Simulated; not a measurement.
# How the atoms of Zn₄SeS₃ vibrate

Zn₄SeS₃ in the trigonal space group P3m1, a = 3.785 Å and c = 12.450 Å. Drawn are three of the zone-centre modes. The arrows give direction and relative size of each atom's displacement. Modes computed with LDA by linear response (a plane-wave cutoff of 420 eV and 9 × 9 × 2 k-points), at the computed lattice constants.

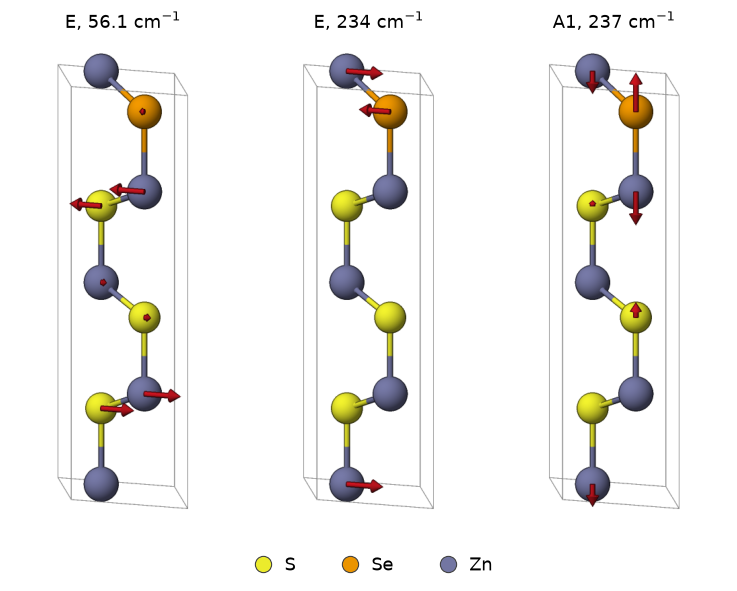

- The E mode at 56.1 cm⁻¹ is twofold, so the motion can also point elsewhere; in it Zn has 71 % of the kinetic energy.
- The E mode at 234 cm⁻¹ is twofold, so the motion can also point elsewhere; in it Zn has 53 % of the kinetic energy.
- The A1 mode at 237 cm⁻¹: Se has 51 % of the kinetic energy. It is active in infrared absorption and Raman scattering.
- The electric field that a polar vibration sets up near the zone centre splits off a longitudinal mode at a higher frequency, which isn't drawn here.

This is a hypothetical crystal: its structure was drawn up for calculations, not measured.

Run time: 24 min on 4 threads of AMD EPYC 9R14 (Zen 4), shared host (DFPT phonons and Raman tensors, LDA, Zn4SeS3, 8 atoms, k-mesh 9×9×2, cutoff 420 eV).
